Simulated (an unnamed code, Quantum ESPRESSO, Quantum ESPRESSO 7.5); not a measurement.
## From contact to tunnelling: vacuum gaps between two Ta(100) faces

Wanted: T at the Fermi level along a series, and its decay constant, for vacuum gaps between two Ta(100) faces.

Main program and level: Quantum ESPRESSO 7.5; plane-wave DFT, PBE, JTH PAW pseudopotentials (cross-check by the unnamed code with PAW datasets).

**1. Starting point**

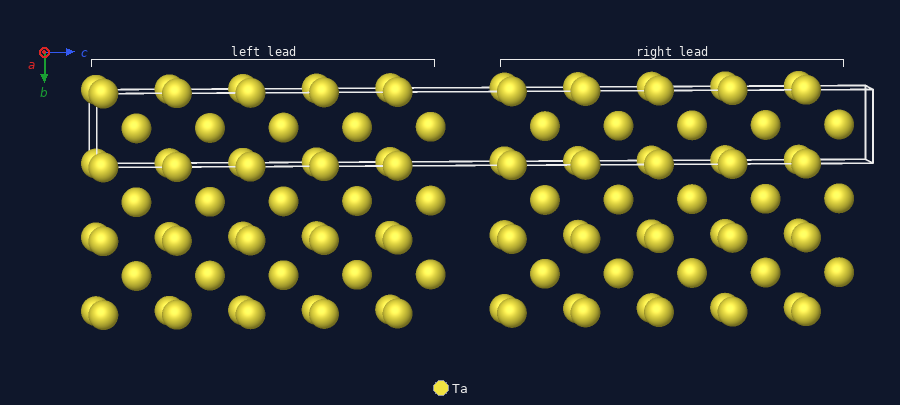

The starting structure, seen from the side, with the c axis across the page (tantalum yellow). 1×3×1 cells are drawn. Some periodic images of atoms are drawn too.

The cell holds 20 atoms: 20 Ta. Cell: a = 3.320 Å, b = 3.320 Å, c = 35.040 Å, α = 90.0°, β = 90.0°, γ = 90.0°. It derives from Ta. Regions: left lead, 10 atoms (10 Ta); right lead, 10 atoms (10 Ta). The structure is stacked along c, and the current runs across the ab planes.

**2. SCF with pw.x, 3.5 Å**

One periodic cell holds a stretch of lead, the junction and more lead; the atoms stay as built.

Contents of j0.scf.in:

```
&control
  prefix = 'j0.scf'
  outdir = './out'
  pseudo_dir = './pseudo'
  calculation = 'scf'
  tprnfor = .true.
/
&system
  ibrav = 0
  nat = 20
  ntyp = 1
  ecutwfc = 45
  ecutrho = 360
  occupations = 'smearing'
  smearing = 'mv'
  degauss = 0.01
/
&electrons
  conv_thr = 1e-07
  mixing_beta = 0.25
  electron_maxstep = 120
  mixing_mode = 'local-TF'
/
ATOMIC_SPECIES
  Ta  180.9479  Ta.GGA_PBE-JTH.UPF
CELL_PARAMETERS angstrom
  3.32000000000000 0.00000000000000 0.00000000000000
  0.00000000000000 3.32000000000000 0.00000000000000
  0.00000000000000 0.00000000000000 35.04000000000000
ATOMIC_POSITIONS crystal
  Ta  0.000000000000 0.000000000000 0.000000000000
  Ta  0.500000000000 0.500000000000 0.047374429224
  Ta  0.000000000000 0.000000000000 0.094748858447
  Ta  0.500000000000 0.500000000000 0.142123287671
  Ta  0.000000000000 0.000000000000 0.189497716895
  Ta  0.500000000000 0.500000000000 0.236872146119
  Ta  0.000000000000 0.000000000000 0.284246575342
  Ta  0.500000000000 0.500000000000 0.331621004566
  Ta  0.000000000000 0.000000000000 0.378995433790
  Ta  0.500000000000 0.500000000000 0.426369863014
  Ta  0.000000000000 0.000000000000 0.526255707763
  Ta  0.500000000000 0.500000000000 0.573630136986
  Ta  0.000000000000 0.000000000000 0.621004566210
  Ta  0.500000000000 0.500000000000 0.668378995434
  Ta  0.000000000000 0.000000000000 0.715753424658
  Ta  0.500000000000 0.500000000000 0.763127853881
  Ta  0.000000000000 0.000000000000 0.810502283105
  Ta  0.500000000000 0.500000000000 0.857876712329
  Ta  0.000000000000 0.000000000000 0.905251141553
  Ta  0.500000000000 0.500000000000 0.952625570776
K_POINTS automatic
  7 7 1 0 0 0
```

The run is started by

```console
$ OMP_NUM_THREADS=1 mpirun -n 4 pw.x -nk 2 -in j0.scf.in > j0.scf.out
```

What it wrote:

```text
Program PWSCF v.7.5 starts
[citation notice left out]

     Parallel version (MPI & OpenMP), running on       4 processor cores
     Number of MPI processes:                 4
     Threads/MPI process:                     1

     MPI processes distributed on     1 nodes
[...]
Current dimensions of program PWSCF are:
     Max number of different atomic species (ntypx) = 10
     Max number of k-points (npk) =  40000
     Max angular momentum in pseudopotentials (lmaxx) =  4
     file Ta.GGA_PBE-JTH.UPF: wavefunction(s)  5S 6S 5P 6P 5D 0D renormalized
     Message from routine setup:
     using ibrav=0 with symmetry is DISCOURAGED, use correct ibrav instead

     K-points division:     npool     =       2
     R & G space division:  proc/nbgrp/npool/nimage =       2
     Subspace diagonalization in iterative solution of the eigenvalue problem:
     a serial algorithm will be used

     Parallelization info
     --------------------
     sticks:   dense  smooth     PW     G-vecs:    dense   smooth      PW
     Min         558     280     88               150140    53136    8680
     Max         559     281     89               150175    53139    8691
     Sum        1117     561    177               300315   106275   17371

     Using Slab Decomposition

     bravais-lattice index     =            0
     lattice parameter (alat)  =       6.2739  a.u.
     unit-cell volume          =    2606.3748 (a.u.)^3
     number of atoms/cell      =           20
     number of atomic types    =            1
     number of electrons       =       260.00
     number of Kohn-Sham states=          156
     kinetic-energy cutoff     =      45.0000  Ry
     charge density cutoff     =     360.0000  Ry
     scf convergence threshold =      1.0E-07
     mixing beta               =       0.2500
     number of iterations used =            8  local-TF  mixing
     Exchange-correlation= SLA PW PBX PBC
                           (   1   4   3   4   0   0   0)

     celldm(1)=   6.273891  celldm(2)=   0.000000  celldm(3)=   0.000000
     celldm(4)=   0.000000  celldm(5)=   0.000000  celldm(6)=   0.000000

     crystal axes: (cart. coord. in units of alat)
               a(1) = (   1.000000   0.000000   0.000000 )
               a(2) = (   0.000000   1.000000   0.000000 )
               a(3) = (   0.000000   0.000000  10.554217 )

     reciprocal axes: (cart. coord. in units 2 pi/alat)
               b(1) = (  1.000000  0.000000  0.000000 )
               b(2) = (  0.000000  1.000000  0.000000 )
               b(3) = (  0.000000  0.000000  0.094749 )

     PseudoPot. # 1 for Ta read from file:
     ./pseudo/Ta.GGA_PBE-JTH.UPF
     Pseudo is Projector augmented-wave + core cor, Zval = 13.0
     Generated using ATOMPAW code
     Shape of augmentation charge: SINC**2
     Using radial grid of 1120 points,  6 beta functions with:
                l(1) =   0
                l(2) =   0
                l(3) =   1
                l(4) =   1
                l(5) =   2
                l(6) =   2
     Q(r) pseudized with 0 coefficients

     atomic species   valence    mass     pseudopotential
     Ta               13.00   180.94790     Ta( 1.00)

      8 Sym. Ops. (no inversion) found

   Cartesian axes

     site n.     atom                  positions (alat units)
         1        Ta     tau(   1) = (   0.0000000   0.0000000   0.0000000  )
         2        Ta     tau(   2) = (   0.5000000   0.5000000   0.5000000  )
         3        Ta     tau(   3) = (   0.0000000   0.0000000   1.0000000  )
         4        Ta     tau(   4) = (   0.5000000   0.5000000   1.5000000  )
         5        Ta     tau(   5) = (   0.0000000   0.0000000   2.0000000  )
         6        Ta     tau(   6) = (   0.5000000   0.5000000   2.5000000  )
         7        Ta     tau(   7) = (   0.0000000   0.0000000   3.0000000  )
         8        Ta     tau(   8) = (   0.5000000   0.5000000   3.5000000  )
         9        Ta     tau(   9) = (   0.0000000   0.0000000   4.0000000  )
        10        Ta     tau(  10) = (   0.5000000   0.5000000   4.5000000  )
        11        Ta     tau(  11) = (   0.0000000   0.0000000   5.5542169  )
        12        Ta     tau(  12) = (   0.5000000   0.5000000   6.0542169  )
        13        Ta     tau(  13) = (   0.0000000   0.0000000   6.5542169  )
        14        Ta     tau(  14) = (   0.5000000   0.5000000   7.0542169  )
        15        Ta     tau(  15) = (   0.0000000   0.0000000   7.5542169  )
        16        Ta     tau(  16) = (   0.5000000   0.5000000   8.0542169  )
        17        Ta     tau(  17) = (   0.0000000   0.0000000   8.5542169  )
        18        Ta     tau(  18) = (   0.5000000   0.5000000   9.0542169  )
        19        Ta     tau(  19) = (   0.0000000   0.0000000   9.5542169  )
        20        Ta     tau(  20) = (   0.5000000   0.5000000  10.0542169  )

     number of k points=    10  Marzari-Vanderbilt smearing, width (Ry)=  0.0100
                       cart. coord. in units 2pi/alat
        k(    1) = (   0.0000000   0.0000000   0.0000000), wk =   0.0408163
        k(    2) = (   0.0000000   0.1428571   0.0000000), wk =   0.1632653
        k(    3) = (   0.0000000   0.2857143   0.0000000), wk =   0.1632653
        k(    4) = (   0.0000000   0.4285714   0.0000000), wk =   0.1632653
        k(    5) = (   0.1428571   0.1428571   0.0000000), wk =   0.1632653
        k(    6) = (   0.1428571   0.2857143   0.0000000), wk =   0.3265306
        k(    7) = (   0.1428571   0.4285714   0.0000000), wk =   0.3265306
        k(    8) = (   0.2857143   0.2857143   0.0000000), wk =   0.1632653
        k(    9) = (   0.2857143   0.4285714   0.0000000), wk =   0.3265306
        k(   10) = (   0.4285714   0.4285714   0.0000000), wk =   0.1632653

     Dense  grid:   300315 G-vectors     FFT dimensions: (  40,  40, 400)

     Smooth grid:   106275 G-vectors     FFT dimensions: (  27,  27, 288)

     Estimated max dynamical RAM per process >     497.27 MB

     Estimated total dynamical RAM >       1.87 GB

     Initial potential from superposition of free atoms

     starting charge     259.9831, renormalised to     260.0000
     Starting wfcs are  360 randomized atomic wfcs
     Checking if some PAW data can be deallocated...

     total cpu time spent up to now is       17.0 secs

     per-process dynamical memory:   195.9 Mb

     Self-consistent Calculation

     iteration #  1     ecut=    45.00 Ry     beta= 0.25
     Davidson diagonalization with overlap
     ethr =  1.00E-02,  avg # of iterations =  2.0

     total cpu time spent up to now is       35.5 secs

[...]
10.8054  10.8993  11.0152  11.2625  11.4720  11.8139  12.0300  12.4001
    12.5814  12.9574  13.0766  13.4533  13.5067  13.8366  13.8560  14.0303
    14.0839  14.1523  14.1859  14.1873  14.2363  14.3572  14.5300  14.8471
    15.1355  15.4978  15.7090  15.8223  16.0395  16.0468  16.1104  16.1194
    16.2217  16.2449  16.2585  16.3943  16.4418  16.4532  16.6873  16.6904
    16.7162  16.7287  16.8107  16.8305  16.8541  16.8577  16.9019  16.9800
    17.0228  17.0434  17.1822  17.3374  17.3412  17.3905  17.5470  17.6489
    17.9057  18.2612  18.4284  18.5544  18.6218  18.6697  18.7433  18.7929
    18.8313  18.9118  18.9212  18.9829  19.1488  19.2024  19.3240  19.3817
    19.3910  19.4006  19.6432  19.6463

          k = 0.0000 0.4286 0.0000 ( 13248 PWs)   bands (ev):

   -51.4130 -51.4129 -50.3501 -50.3501 -50.2001 -50.2001 -50.1579 -50.1512
   -50.1449 -50.1428 -50.1410 -50.1378 -50.1309 -50.1227 -50.1191 -50.1185
   -50.1131 -50.1131 -50.0967 -50.0966 -17.9591 -17.9590 -17.9225 -17.9204
   -17.7106 -17.7102 -17.2596 -17.2588 -17.2377 -17.2355 -17.2090 -17.2041
   -17.1585 -17.1518 -17.0896 -17.0817 -17.0101 -17.0048 -16.9296 -16.9283
   -16.8641 -16.8569 -16.7831 -16.7594 -16.7594 -16.7135 -16.6387 -16.6316
   -16.6250 -16.6242 -16.6222 -16.6118 -16.5939 -16.5760 -16.5691 -16.5571
   -16.5444 -16.5289 -16.5151 -16.5120 -16.4992 -16.4837 -16.4725 -16.4657
   -16.4653 -16.4521 -16.4520 -16.4451 -16.4002 -16.3921 -16.3360 -16.3339
   -16.2775 -16.2772 -16.2289 -16.2284 -16.1914 -16.1912 -16.1765 -16.1760
    12.4441  12.4561  12.5069  12.5670  12.6170  12.6348  12.6464  12.6494
    12.6631  12.7239  12.8234  12.9733  13.0924  13.3404  13.3919  13.7004
    13.7109  13.8898  13.8978  13.9050  15.3014  15.3287  15.3882  15.5609
    15.5677  15.6272  15.6417  15.6499  15.7650  15.7933  15.8284  15.8746
    15.9746  16.0108  16.2682  16.3062  16.3490  16.4468  16.5228  16.5463
    16.5965  16.6447  16.7039  16.7543  16.8156  16.8690  17.0009  17.0403
    17.3402  17.3439  17.3987  17.4309  17.5545  17.6094  17.7871  17.8246
    17.8579  17.9169  18.0826  18.0877  18.1684  18.2098  18.5117  18.5462
    18.6969  18.7399  18.8774  18.9162  19.1271  19.2143  19.4098  19.4949
    19.5429  19.7356  19.8048  19.8291

          k = 0.1429 0.1429 0.0000 ( 13333 PWs)   bands (ev):

   -51.4180 -51.4178 -50.3617 -50.3617 -50.2184 -50.2182 -50.2140 -50.2015
   -50.1877 -50.1734 -50.1582 -50.1479 -50.1343 -50.1183 -50.1061 -50.0914
   -50.0786 -50.0708 -50.0567 -50.0564 -17.8993 -17.8902 -17.7970 -17.7950
   -17.7892 -17.7891 -17.0612 -17.0606 -17.0418 -17.0378 -17.0203 -17.0134
   -17.0069 -17.0009 -16.9840 -16.9839 -16.9733 -16.9455 -16.9347 -16.9209
   -16.8956 -16.8855 -16.8542 -16.8407 -16.8071 -16.7972 -16.7817 -16.7461
   -16.7439 -16.7208 -16.6829 -16.6743 -16.6502 -16.6207 -16.6071 -16.5797
   -16.5545 -16.5463 -16.5101 -16.4890 -16.4838 -16.4412 -16.4383 -16.4265
   -16.3966 -16.3815 -16.3687 -16.3290 -16.3232 -16.2931 -16.2689 -16.2592
   -16.2385 -16.2208 -16.2208 -16.2158 -16.2069 -16.2065 -16.1842 -16.1693
    10.0063  10.1285  10.2802  10.6077  10.8845  11.3832  11.6943  12.3036
    12.5897  13.2428  13.4498  13.7622  13.8620  13.9019  13.9371  13.9981
    14.0102  14.0529  14.1400  14.1518  14.2772  14.3224  14.4087  14.5379
    14.5594  14.5628  14.7648  15.0304  15.2936  15.5759  15.8243  15.8785
    16.0706  16.2741  16.4705  16.5819  16.6361  16.6655  16.6915  16.7177
    16.7612  16.8048  16.8923  16.9442  16.9481  16.9768  17.0793  17.1154
    17.1393  17.1459  17.1468  17.1941  17.2842  17.2907  17.4256  17.5241
    17.6460  17.7316  18.1982  18.3202  18.7072  18.8251  19.1452  19.1534
    19.2653  19.2653  19.3663  19.4228  19.5114  19.5702  19.6212  19.6296
    19.8128  20.0074  20.0140  20.1174

          k = 0.1429 0.2857 0.0000 ( 13269 PWs)   bands (ev):

   -51.4145 -51.4144 -50.3545 -50.3545 -50.2073 -50.2073 -50.1891 -50.1789
   -50.1683 -50.1585 -50.1489 -50.1431 -50.1325 -50.1197 -50.1114 -50.1012
   -50.0923 -50.0886 -50.0738 -50.0738 -17.9038 -17.9003 -17.8838 -17.8825
   -17.7714 -17.7714 -17.1387 -17.1374 -17.1260 -17.1214 -17.1036 -17.0983
   -17.0687 -17.0640 -17.0375 -17.0375 -17.0336 -17.0055 -16.9664 -16.9125
   -16.8637 -16.8618 -16.8447 -16.8301 -16.8159 -16.8001 -16.7733 -16.7615
   -16.7472 -16.7222 -16.7077 -16.6812 -16.6486 -16.6357 -16.6279 -16.5913
   -16.5802 -16.5428 -16.5279 -16.4982 -16.4717 -16.4562 -16.4245 -16.4193
   -16.3839 -16.3802 -16.3492 -16.3442 -16.3271 -16.3227 -16.3131 -16.2869
   -16.2651 -16.2479 -16.2341 -16.2227 -16.2181 -16.2175 -16.2101 -16.2088
    11.1149  11.2185  11.3467  11.6159  11.8422  12.2094  12.4354  12.8105
    12.9879  13.3450  13.4577  13.8325  13.8822  14.2147  14.2520  14.2670
    14.3484  14.4599  14.5215  14.5333  14.5901  14.6211  14.6217  14.8599
    15.1606  15.3779  15.6147  15.7080  15.7979  15.8070  15.8239  15.8287
    15.8941  15.9063  16.0094  16.0194  16.2305  16.2312  16.2886  16.3727
    16.3824  16.3981  16.4063  16.4483  16.4907  16.5327  16.5450  16.5764
    16.6484  16.6594  16.6938  16.7365  16.7907  16.8579  16.9683  17.1171
    17.1282  17.2206  17.5534  17.8312  18.3479  18.3742  19.0012  19.3005
    19.5296  19.5539  19.7066  19.8036  19.8191  19.8518  19.8720  19.8797
    20.0162  20.0370  20.0763  20.0963

[...]
the Fermi energy is    16.9408 ev

!    total energy              =  -14542.50599414 Ry
     total all-electron energy =    -14542.505994 Ry
     estimated scf accuracy    <       0.00000006 Ry
     smearing contrib. (-TS)   =       0.00266689 Ry
     internal energy E=F+TS    =  -14542.50866104 Ry

     The total energy is F=E-TS. E is the sum of the following terms:
     one-electron contribution =    -932.91797068 Ry
     hartree contribution      =     643.98436652 Ry
     xc contribution           =    -543.90492941 Ry
     ewald contribution        =   -1610.98274691 Ry
     one-center paw contrib.   =  -12098.68738056 Ry

     convergence has been achieved in  16 iterations

     Forces acting on atoms (cartesian axes, Ry/au):

     atom    1 type  1   force =     0.00000000    0.00000000   -0.00299863
     atom    2 type  1   force =     0.00000000    0.00000000   -0.00088381
     atom    3 type  1   force =     0.00000000    0.00000000    0.00123667
     atom    4 type  1   force =     0.00000000    0.00000000   -0.00076028
     atom    5 type  1   force =     0.00000000    0.00000000    0.00348469
     atom    6 type  1   force =     0.00000000    0.00000000   -0.00111241
     atom    7 type  1   force =     0.00000000    0.00000000   -0.00890341
     atom    8 type  1   force =     0.00000000    0.00000000    0.01703876
     atom    9 type  1   force =     0.00000000    0.00000000    0.03332379
     atom   10 type  1   force =     0.00000000    0.00000000   -0.00545893
     atom   11 type  1   force =     0.00000000    0.00000000    0.00542462
     atom   12 type  1   force =     0.00000000    0.00000000   -0.03335651
     atom   13 type  1   force =     0.00000000    0.00000000   -0.01704385
     atom   14 type  1   force =     0.00000000    0.00000000    0.00884019
     atom   15 type  1   force =     0.00000000    0.00000000    0.00101586
     atom   16 type  1   force =     0.00000000    0.00000000   -0.00349971
     atom   17 type  1   force =     0.00000000    0.00000000    0.00078580
     atom   18 type  1   force =     0.00000000    0.00000000   -0.00123618
     atom   19 type  1   force =     0.00000000    0.00000000    0.00104010
     atom   20 type  1   force =     0.00000000    0.00000000    0.00306325

     Total force =     0.055423     Total SCF correction =     0.001075

[...]
=------------------------------------------------------------------------------=
   JOB DONE.
=------------------------------------------------------------------------------=
```

Elapsed: 5.2 min, on 4 MPI ranks of Arm Neoverse V1, shared host; peak memory 1.8 GiB; 21 min of CPU time.

This step gave:

| Quantity | Value |
| --- | --- |
| free energy | -197860.8738 eV |
| Fermi energy | 16.94 eV |

The run needed 16 iterations to bring the estimated error under 1e-07 Ry; the largest force on any atom, held or free, is 0.86 eV/Å.

(Part 1 of 5 ends here.)

[Logs are printed without paths, hosts, clocks, repeated set-up lines and the standing remarks that a program may print on its own settings, such as how far it seeks lower states.]

[Hosts, paths, dates, database ids (printed as entryN), source tags and the programs' standing remarks are cut or masked in the printed files.]

[Maps of the electrostatic potential energy from the unnamed code leave out the sawtooth potential of an applied field or a dipole correction, so their vacuum need not be flat; planar profiles and work functions include it.]
